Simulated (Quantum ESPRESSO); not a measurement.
# Al5In3As8 (In on 38 % of the Al sites, one arrangement): unfolded bands, part 4 of 5

Wanted: the spectral function A(k,E) of Al5In3As8 (In on 38 % of the Al sites, one arrangement) along the parent's path. Spin–orbit coupling is left out of the bands unless a step names it.

Quantum ESPRESSO 7.5; DFT, LDA, plane waves, ultrasoft GBRV pseudopotentials, scalar-relativistic.

So far, gap on the k-mesh (eV): step 2 (relaxing the atoms) 0.768; step 3 (self-consistent run) 0.768.

The structure was built from a prototype and need not be the compound's stable phase.

**4. Projected DOS and spectra (continued)**

Window up to 4.3 eV. Shell moments, by row:

| element | shell | occupied states an atom | centre of occupied part (eV) | rms width of occupied part (eV) | centre up to the window's top (eV) | rms width up to the window's top (eV) |
| --- | --- | --- | --- | --- | --- | --- |
| Al | 3s | 0.9178 | -6.229 | 2.919 | -2.886 | 4.928 |
| Al | 3p | 1.768 | -4.879 | 3.752 | -1.409 | 4.842 |
| In | 4d | 9.979 | -13.99 | 0.9515 | -13.97 | 1.086 |
| In | 5s | 1.027 | -5.933 | 2.587 | -2.568 | 4.683 |
| In | 5p | 1.705 | -3.583 | 3.352 | -0.8928 | 4.27 |
| As | 4s | 1.486 | -10.03 | 2.246 | -7.885 | 5.185 |
| As | 4p | 3.776 | -2.852 | 1.966 | -1.984 | 2.78 |

Shapes are the site's partial DOS without matrix elements, which overweights lines from ligand s bands. Emission peaks, by row:

```csv
line,energy (eV),height (%)
Al K-beta,-10.46,56.15
Al K-beta,-5.312,22.33
Al K-beta,-2.212,100
"Al L2,3",-10.86,24.14
"Al L2,3",-5.362,100
"Al L2,3",-3.062,16.78
"Al L2,3",-1.962,10.25
As K-beta valence,-1.962,100
As L3-N1,-10.46,100
```

Table of broadened DOS, unweighted empty DOS by E, zero at the valence-band maximum; read off at these points:

```csv
E (eV),"broadened DOS, unweighted empty DOS (states/eV/cell)"
-0.94,0
-0.64,0
-0.44,0
-0.14,1.7e-5
-0.04,9.3e-5
0.16,0.00152
0.46,0.0246
0.66,0.0716
0.96,0.277
1.26,1.31
1.46,2.58
1.76,4.16
2.06,7.32
2.26,10.5
2.46,12.0
2.56,12.0
2.86,11.5
3.16,11.9
3.36,9.79
3.66,6.20
```

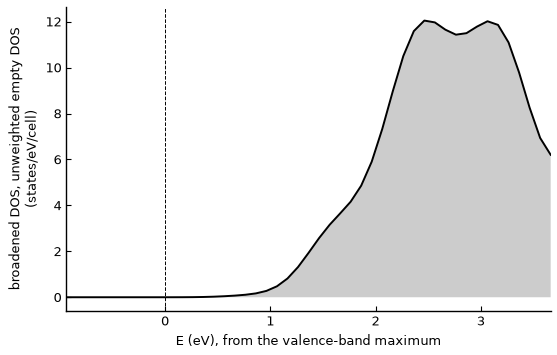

Broadened DOS, unweighted empty DOS against E.

The spectra weight each projected shell by its atomic cross section (Dirac–Hartree–Slater) and angular factor, for unpolarised light with the analyser at 45° from the beam. Broadening, on top of any smearing of the DOS itself: a Gaussian of 0.15 eV and a Lorentzian of 0.2 eV plus 0.03 times the binding energy (full widths). Curves are cut 10 eV under the photon energy, above any shell that the free atom's threshold puts out of reach, or at the lower edge of the window: 11.2 eV at 21.2 eV, 14.6 eV at 150 eV, 14.6 eV at 1253.6 eV, 14.6 eV at 1486.7 eV and 14.6 eV at 9251.7 eV. Dipole terms alone, which is rough above 3 keV; no background, satellites or final-state effects.

Share of each shell in the spectrum's area (%), by photon energy:

```
shell  21.2 eV  150 eV  1253.6 eV  1486.7 eV  9251.7 eV
Al 3s      1.5     4.8        1.3        1.3        1.9
Al 3p      1.9     6.4        0.4        0.3        0.1
In 4d      0.0    48.9       74.4       72.6       36.3
In 5s      0.1     1.9        1.2        1.3        6.5
In 5p      4.4     1.2        1.0        1.1        2.8
As 4s      0.2    14.8        8.1        9.0       34.1
As 4p     91.9    22.1       13.7       14.3       18.2
```

Cross sections used, in Mb an electron:

```
shell  21.2 eV  150 eV  1253.6 eV  1486.7 eV  9251.7 eV
Al 3s     0.15   0.028     5.1e-4     3.5e-4     2.9e-6
Al 3p    0.070   0.018     6.9e-5     4.0e-5     5.9e-8
In 4d        -   0.037     0.0048     0.0031     8.1e-6
In 5s   0.0079   0.016     6.7e-4     5.0e-4     1.4e-5
In 5p     0.37  0.0050     3.3e-4     2.4e-4     3.4e-6
As 4s   0.0061   0.034     0.0012     9.1e-4     2.0e-5
As 4p      1.3   0.017     7.6e-4     5.2e-4     3.5e-6
```

**5. Unfolding onto the small cell**

The bands are solved at chosen points on the fixed potential, and their plane-wave coefficients give each state's weight in the small cell's zone.

Input file bands.in:

```
&control
  calculation = 'bands'
  prefix = 'pes'
  outdir = './tmp'
  pseudo_dir = './pp'
  verbosity = 'high'
/
&system
  ibrav = 0
  nat = 16
  ntyp = 3
  ecutwfc = 40.0
  ecutrho = 200.0
  occupations = 'smearing'
  nbnd = 67
  smearing = 'fd'
  degauss = 0.00147
/
&electrons
  conv_thr = 9.6e-08
  mixing_beta = 0.5
  electron_maxstep = 120
  diago_full_acc = .true.
/
ATOMIC_SPECIES
Al 26.9815 al_lda_v1.uspp.F.UPF
In 114.8180 in_lda_v1.4.uspp.F.UPF
As 74.9216 as_lda_v1.uspp.F.UPF
CELL_PARAMETERS angstrom
 0.000000000 5.809876650 5.809876650
 5.809876650 0.000000000 5.809876650
 5.809876650 5.809876650 0.000000000
ATOMIC_POSITIONS crystal
Al 0.000532650 -0.000148300 -0.000236050
Al 0.000532650 -0.000148300 0.499851700
Al 0.001593730 0.499468760 -0.000531240
Al 0.000532650 0.499763950 0.499851700
In 0.498649120 0.001574050 -0.000111590
Al 0.499456670 0.000181110 0.500181110
In 0.498649120 0.499888410 -0.000111590
In 0.498649120 0.499888410 0.501574050
As 0.109842230 0.130149710 0.130004030
As 0.125025890 0.124991370 0.624991370
As 0.109842230 0.630004030 0.130004030
As 0.109842230 0.630004030 0.630149710
As 0.635271150 0.114601640 0.135525580
As 0.635271150 0.114601640 0.614601640
As 0.641038230 0.619653920 0.119653920
As 0.635271150 0.635525580 0.614601640
K_POINTS crystal
34
 0.00000000 0.00000000 0.00000000 1
 -0.10000000 -0.10000000 -0.10000000 1
 -0.20000000 -0.20000000 -0.20000000 1
 -0.30000000 -0.30000000 -0.30000000 1
 -0.40000000 -0.40000000 -0.40000000 1
 0.50000000 0.50000000 0.50000000 1
 ! [... 26 more points ...]
 0.12500000 0.12500000 0.25000000 1
 0.06250000 0.06250000 0.12500000 1
```

On the command line:

```console
OMP_NUM_THREADS=1 mpirun -n 8 pw.x -nk 8 -in bands.in > bands.out
```

The program printed:

```text
[banner, memory and clock lines left out]
Program PWSCF v.7.5 starts

          URL

     Atomic positions and unit cell read from directory:
     ./tmp/pes.save/

     Message from routine setup:
     using ibrav=0 with symmetry is DISCOURAGED, use correct ibrav instead

     G-vector sticks info

     bravais-lattice index     =            0
     lattice parameter (alat)  =      15.5268  a.u.
     unit-cell volume          =    2646.8378 (a.u.)^3
     number of atoms/cell      =           16
     number of atomic types    =            3
     number of electrons       =        94.00
     number of Kohn-Sham states=           67
     kinetic-energy cutoff     =      40.0000  Ry
     charge density cutoff     =     200.0000  Ry
     Exchange-correlation= SLA  PZ   NOGX NOGC
                           (   1   1   0   0   0   0   0)

     celldm(1)=  15.526758  celldm(2)=   0.000000  celldm(3)=   0.000000
     celldm(4)=   0.000000  celldm(5)=   0.000000  celldm(6)=   0.000000

     crystal axes: (cart. coord. in units of alat)
               a(1) = (   0.000000   0.707107   0.707107 )
               a(2) = (   0.707107   0.000000   0.707107 )
               a(3) = (   0.707107   0.707107   0.000000 )

     reciprocal axes: (cart. coord. in units 2 pi/alat)
               b(1) = ( -0.707107  0.707107  0.707107 )
               b(2) = (  0.707107 -0.707107  0.707107 )
               b(3) = (  0.707107  0.707107 -0.707107 )

     PseudoPot. # 1 for Al read from file:
     ./pp/al_lda_v1.uspp.F.UPF
     Pseudo is Ultrasoft + core correction, Zval =  3.0
     Generated by new atomic code, or converted to UPF format
     Using radial grid of  893 points,  3 beta functions with:
                l(1) =   0
                l(2) =   1
                l(3) =   2
     Q(r) pseudized with  8 coefficients,  rinner =    0.900   0.900   0.900
                                                       0.900   0.900

     PseudoPot. # 2 for In read from file:
     ./pp/in_lda_v1.4.uspp.F.UPF
     Pseudo is Ultrasoft + core correction, Zval = 13.0
     Generated by new atomic code, or converted to UPF format
     Using radial grid of  889 points,  6 beta functions with:
                l(1) =   0
                l(2) =   0
                l(3) =   1
                l(4) =   1
                l(5) =   2
                l(6) =   2
     Q(r) pseudized with  6 coefficients,  rinner =    1.400   1.400   1.400
                                                       1.400   1.400

     PseudoPot. # 3 for As read from file:
     ./pp/as_lda_v1.uspp.F.UPF
     Pseudo is Ultrasoft + core correction, Zval =  5.0
     Generated by new atomic code, or converted to UPF format
     Using radial grid of  875 points,  6 beta functions with:
                l(1) =   0
                l(2) =   0
                l(3) =   1
                l(4) =   1
                l(5) =   2
                l(6) =   2
     Q(r) pseudized with  8 coefficients,  rinner =    1.300   1.300   1.300
                                                       1.300   1.300

     atomic species   valence    mass     pseudopotential
     Al                3.00    26.98150     Al( 1.00)
     In               13.00   114.81800     In( 1.00)
     As                5.00    74.92160     As( 1.00)

      6 Sym. Ops. (no inversion) found ( 4 have fractional translation)

                                    s                        frac. trans.

      isym =  1     identity

 cryst.   s( 1) = (     1          0          0      )
                  (     0          1          0      )
                  (     0          0          1      )

 cart.    s( 1) = (  1.0000000 -0.0000000  0.0000000 )
                  ( -0.0000000  1.0000000  0.0000000 )
                  ( -0.0000000  0.0000000  1.0000000 )

      isym =  2     120 deg rotation - cart. axis [-1,1,1]

 cryst.   s( 2) = (     1         -1          0      )    f =(  0.0000000 )
                  (     0         -1          1      )       ( -0.0000000 )
                  (     0         -1          0      )       ( -0.5000000 )

 cart.    s( 2) = ( -0.0000000 -1.0000000 -0.0000000 )    f =( -0.3535534 )
                  ( -0.0000000  0.0000000  1.0000000 )       ( -0.3535534 )
                  ( -1.0000000  0.0000000  0.0000000 )       ( -0.0000000 )

      isym =  3     120 deg rotation - cart. axis [1,-1,-1]

 cryst.   s( 3) = (     1          0         -1      )    f =(  0.0000000 )
                  (     0          0         -1      )       ( -0.5000000 )
                  (     0          1         -1      )       (  0.5000000 )

 cart.    s( 3) = (  0.0000000  0.0000000 -1.0000000 )    f =( -0.0000000 )
                  ( -1.0000000  0.0000000  0.0000000 )       (  0.3535534 )
                  ( -0.0000000  1.0000000  0.0000000 )       ( -0.3535534 )

      isym =  4     inv. 180 deg rotation - cart. axis [1,1,0]

 cryst.   s( 4) = (     1          0         -1      )    f =(  0.0000000 )
                  (     0          1         -1      )       ( -0.0000000 )
                  (     0          0         -1      )       (  0.5000000 )

 cart.    s( 4) = (  0.0000000 -1.0000000  0.0000000 )    f =(  0.3535534 )
                  ( -1.0000000  0.0000000  0.0000000 )       (  0.3535534 )
                  ( -0.0000000  0.0000000  1.0000000 )       (  0.0000000 )

      isym =  5     inv. 180 deg rotation - cart. axis [1,0,1]

 cryst.   s( 5) = (     1         -1          0      )
                  (     0         -1          0      )
                  (     0         -1          1      )

 cart.    s( 5) = ( -0.0000000 -0.0000000 -1.0000000 )
                  ( -0.0000000  1.0000000  0.0000000 )
                  ( -1.0000000  0.0000000  0.0000000 )

      isym =  6     inv. 180 deg rotation - cart. axis [0,1,-1]

 cryst.   s( 6) = (     1          0          0      )    f =(  0.0000000 )
                  (     0          0          1      )       ( -0.5000000 )
                  (     0          1          0      )       ( -0.5000000 )

 cart.    s( 6) = (  1.0000000  0.0000000 -0.0000000 )    f =( -0.7071068 )
                  ( -0.0000000  0.0000000  1.0000000 )       ( -0.3535534 )
                  ( -0.0000000  1.0000000  0.0000000 )       ( -0.3535534 )

   Cartesian axes

     site n.     atom                  positions (alat units)
         1        Al     tau(   1) = (  -0.0002718   0.0002097   0.0002718  )
         2        Al     tau(   2) = (   0.3533437   0.3538252   0.0002718  )
         3        Al     tau(   3) = (   0.3528021   0.0007513   0.3543047  )
         4        Al     tau(   4) = (   0.7068350   0.3538252   0.3537631  )
         5        In     tau(   5) = (   0.0010341   0.3525193   0.3537112  )
[...]
k(   14) = (   0.0000000   0.5656854  -0.0000000), wk =   0.0588235
        k(   15) = (   0.0000000   0.7071068   0.0000000), wk =   0.0588235
        k(   16) = (  -0.0000000  -0.5656854   0.0000000), wk =   0.0588235
[...]
cryst. coord.
[...]
k(   27) = (   0.5000000   0.5000000   0.0000000), wk =   0.0588235
        k(   28) = (   0.4375000   0.4375000  -0.1250000), wk =   0.0588235
        k(   29) = (   0.3750000   0.3750000  -0.2500000), wk =   0.0588235
        k(   30) = (   0.3125000   0.3125000  -0.3750000), wk =   0.0588235
        k(   31) = (   0.2500000   0.2500000   0.5000000), wk =   0.0588235
        k(   32) = (   0.1875000   0.1875000   0.3750000), wk =   0.0588235
        k(   33) = (   0.1250000   0.1250000   0.2500000), wk =   0.0588235
        k(   34) = (   0.0625000   0.0625000   0.1250000), wk =   0.0588235

     Dense  grid:   126309 G-vectors     FFT dimensions: (  72,  72,  72)

     Smooth grid:    90249 G-vectors     FFT dimensions: (  64,  64,  64)

     Dynamical RAM for                 wfc:      11.56 MB

     Dynamical RAM for     wfc (w. buffer):      11.56 MB

     Dynamical RAM for           str. fact:       5.78 MB

     Dynamical RAM for           local pot:       0.00 MB

     Dynamical RAM for          nlocal pot:      41.93 MB

     Dynamical RAM for                qrad:       3.41 MB

     Dynamical RAM for          rho,v,vnew:      14.32 MB

     Dynamical RAM for           G-vectors:       7.92 MB

     Dynamical RAM for          h,s,v(r/c):       0.82 MB

     Dynamical RAM for          <psi|beta>:       0.25 MB

     Dynamical RAM for                 psi:      23.12 MB

     Dynamical RAM for                hpsi:      23.12 MB

     Dynamical RAM for                spsi:      23.12 MB

     Dynamical RAM for      wfcinit/wfcrot:      23.22 MB

     Dynamical RAM for           addusdens:      48.42 MB

     The potential is recalculated from file :
     ./tmp/pes.save/charge-density

     Starting wfcs are   79 randomized atomic wfcs

     Band Structure Calculation
     Davidson diagonalization with overlap

     Computing kpt #:     1  of     5 on this pool

     Computing kpt #:     2  of     5 on this pool

     Computing kpt #:     3  of     5 on this pool

     Computing kpt #:     4  of     5 on this pool

     Computing kpt #:     5  of     5 on this pool
     c_bands:  1 eigenvalues not converged

     ethr =  1.02E-10,  avg # of iterations = 72.9

     End of band structure calculation

          k = 0.0000 0.0000 0.0000 ( 11311 PWs)   bands (ev):

    -8.8587  -8.7752  -8.7752  -8.7410  -8.6678  -8.6678  -8.6578  -8.6578
    -8.6219  -8.5856  -8.5620  -8.5620  -8.5485  -8.5485  -8.5253  -6.5870
    -5.1779  -5.1665  -5.1665  -5.0897  -4.5849  -4.5849  -4.5090  -0.4506
    -0.4506  -0.4409  -0.2319  -0.2296  -0.2253  -0.2253   3.0272   3.0272
     3.0661   3.0815   3.1160   3.1160   4.2689   4.3046   4.3046   4.4494
     4.4494   4.5556   4.5556   4.5973   5.2935   5.4540   5.4540   6.2219
     6.5074   6.6449   6.6449   6.8747   6.8747   6.9672   7.0817   7.3107
     7.3107   7.6918   9.3331   9.3331   9.4000   9.8381   9.8381   9.9443
     9.9443  10.0830  10.0983

          k =-0.0707-0.0707-0.0707 ( 11323 PWs)   bands (ev):

    -8.8568  -8.7752  -8.7742  -8.7405  -8.6687  -8.6681  -8.6595  -8.6573
    -8.6226  -8.5848  -8.5624  -8.5617  -8.5495  -8.5487  -8.5264  -6.5610
    -5.2127  -5.1671  -5.1568  -5.0879  -4.6034  -4.6032  -4.5290  -0.4184
    -0.4168  -0.3823  -0.2004  -0.1888  -0.1885  -0.1487   2.9473   2.9714
     3.0039   3.0719   3.1049   3.1375   4.1120   4.1766   4.2456   4.3124
     4.3716   4.4330   4.5447   4.5645   4.9838   5.3078   5.4299   6.5737
     6.6336   6.7395   6.7675   6.9453   7.0700   7.1499   7.2348   7.4220
     7.4287   7.7960   9.3342   9.3866   9.4521   9.7996   9.8294   9.8595
    10.0165  10.0876  10.1421

          k =-0.1414-0.1414-0.1414 ( 11329 PWs)   bands (ev):

[...]
10.0525  10.1617  10.3314

          k =-0.2121-0.2121-0.2121 ( 11327 PWs)   bands (ev):

[...]
10.1021  10.2078  10.7620

          k =-0.2828-0.2828-0.2828 ( 11315 PWs)   bands (ev):

[...]
10.2656  10.4729  11.2834

          k = 0.3536 0.3536 0.3536 ( 11276 PWs)   bands (ev):

[...]
10.3880  10.7870  10.9527

          k = 0.2828 0.2828 0.2828 ( 11315 PWs)   bands (ev):

[...]
10.2656  10.4729  11.2834

          k = 0.2121 0.2121 0.2121 ( 11327 PWs)   bands (ev):

[...]
10.1021  10.2078  10.7620

          k = 0.1414 0.1414 0.1414 ( 11329 PWs)   bands (ev):

[...]
10.0525  10.1617  10.3314

          k = 0.0707 0.0707 0.0707 ( 11323 PWs)   bands (ev):

[...]
10.0165  10.0876  10.1421

          k = 0.0000 0.1414-0.0000 ( 11310 PWs)   bands (ev):

[...]
9.9564  10.0690  10.1110

          k = 0.0000 0.2828-0.0000 ( 11342 PWs)   bands (ev):

[...]
10.0136  10.1619  10.2802

          k =-0.0000 0.4243 0.0000 ( 11306 PWs)   bands (ev):

[...]
10.4238  10.4948  10.6004

          k = 0.0000 0.5657-0.0000 ( 11302 PWs)   bands (ev):

[...]
10.7804  10.7879  10.9031

          k = 0.0000 0.7071 0.0000 ( 11278 PWs)   bands (ev):

[...]
10.7763  10.8130  10.9127

          k =-0.0000-0.5657 0.0000 ( 11302 PWs)   bands (ev):

[...]
10.7804  10.7879  10.9031

          k = 0.0000-0.4243-0.0000 ( 11306 PWs)   bands (ev):

[...]
k =-0.0000-0.2828 0.0000 ( 11342 PWs)   bands (ev):

[...]
k =-0.0000-0.1414 0.0000 ( 11310 PWs)   bands (ev):

[...]
k = 0.0884 0.0000 0.0884 ( 11305 PWs)   bands (ev):

[...]
k = 0.1768 0.0000 0.1768 ( 11327 PWs)   bands (ev):

[...]
k = 0.2652 0.0000 0.2652 ( 11302 PWs)   bands (ev):

[...]
k = 0.3536 0.0000 0.3536 ( 11330 PWs)   bands (ev):

[...]
k = 0.2652 0.2652-0.7071 ( 11286 PWs)   bands (ev):

[...]
k = 0.1768 0.1768-0.7071 ( 11296 PWs)   bands (ev):

[...]
k = 0.0884 0.0884-0.7071 ( 11274 PWs)   bands (ev):

[...]
k = 0.0000 0.0000 0.7071 ( 11278 PWs)   bands (ev):

[...]
10.7763  10.8130  10.9127

          k =-0.0884-0.0884 0.7071 ( 11274 PWs)   bands (ev):

[...]
10.7283  10.7719  10.8394

          k =-0.1768-0.1768 0.7071 ( 11296 PWs)   bands (ev):

[...]
10.4550  10.7301  11.0594

          k =-0.2652-0.2652 0.7071 ( 11286 PWs)   bands (ev):

[...]
10.3685  10.6168  10.9017

          k = 0.3536 0.3536 0.0000 ( 11330 PWs)   bands (ev):

[...]
10.6524  10.8469  10.9356

          k = 0.2652 0.2652-0.0000 ( 11302 PWs)   bands (ev):

[...]
10.3133  10.5190  10.6525

          k = 0.1768 0.1768 0.0000 ( 11327 PWs)   bands (ev):

[...]
9.9695  10.2582  10.3235

          k = 0.0884 0.0884 0.0000 ( 11305 PWs)   bands (ev):

    -8.8564  -8.7752  -8.7739  -8.7404  -8.6687  -8.6683  -8.6598  -8.6572
    -8.6227  -8.5847  -8.5624  -8.5615  -8.5496  -8.5486  -8.5265  -6.5599
    -5.1965  -5.1896  -5.1543  -5.0843  -4.6149  -4.5977  -4.5259  -0.4294
    -0.4027  -0.3803  -0.2093  -0.1912  -0.1660  -0.1522   2.9045   3.0128
     3.0412   3.0514   3.0955   3.1226   4.0759   4.2041   4.2439   4.2763
     4.4092   4.4704   4.5087   4.5425   4.9966   5.2884   5.4130   6.5982
     6.6346   6.7402   6.7763   6.9754   7.0459   7.1755   7.2342   7.4074
     7.4461   7.8011   9.3070   9.3946   9.4753   9.7947   9.8224   9.8725
    10.0210  10.0530  10.1509

     XML data file, pseudopotentials, collected wavefunctions

                                        0.00s GPU  (     415 calls)
```

Wall time 2.1 min (8 MPI ranks of Intel Xeon Platinum 8559C (Emerald Rapids), shared host); 16 min of CPU time.

[end of part 4 of 5]

[Logs are printed without paths, hosts, clocks, repeated set-up lines and the standing remarks that a program may print on its own settings, such as how far it seeks lower states.]

[Hosts, paths, dates, database ids (printed as entryN), source tags and the programs' standing remarks are cut or masked in the printed files.]

[Maps of the electrostatic potential energy from the unnamed code leave out the sawtooth potential of an applied field or a dipole correction, so their vacuum need not be flat; work functions include it.]
